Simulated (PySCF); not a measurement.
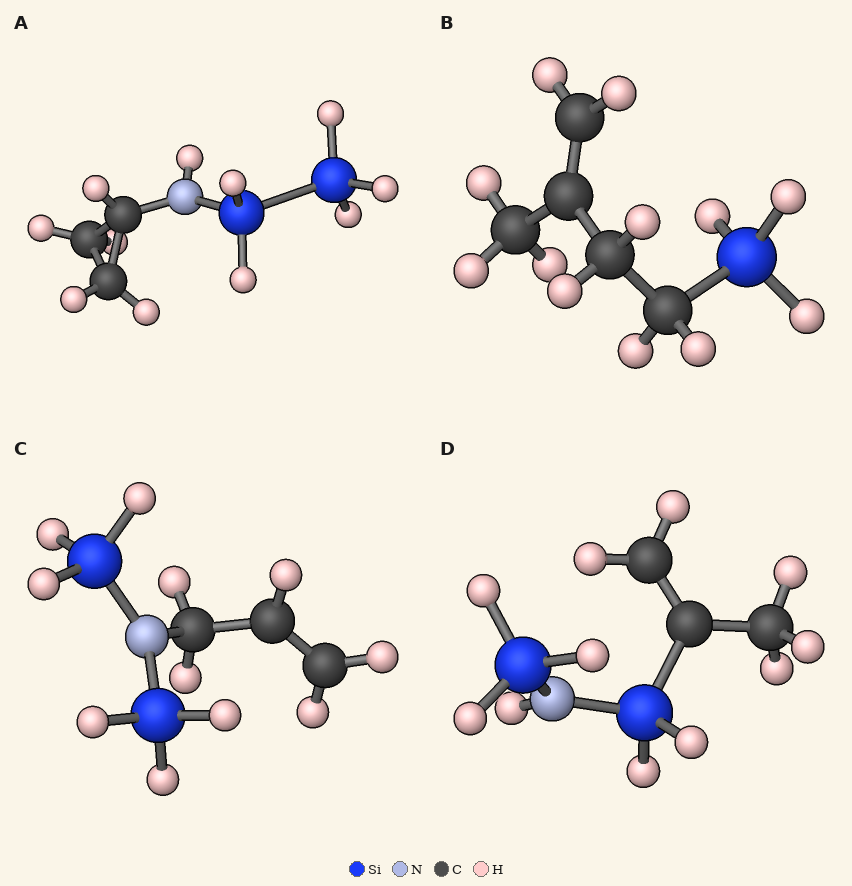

Source: calculation with PySCF.

### Match each picture to its SMILES.
(1) [SiH3][SiH2]NC1CC1
(2) C=C(C)CC[SiH3]
(3) C=C(C)[SiH2]N[SiH3]
(4) C=CCN([SiH3])[SiH3]

A is (1), B is (2), C is (4), D is (3).

Cost: 4 timed runs behind this (inputs of 17 to 18 atoms) took 36 s to 4 min of wall time each, on one thread (processor not recorded).
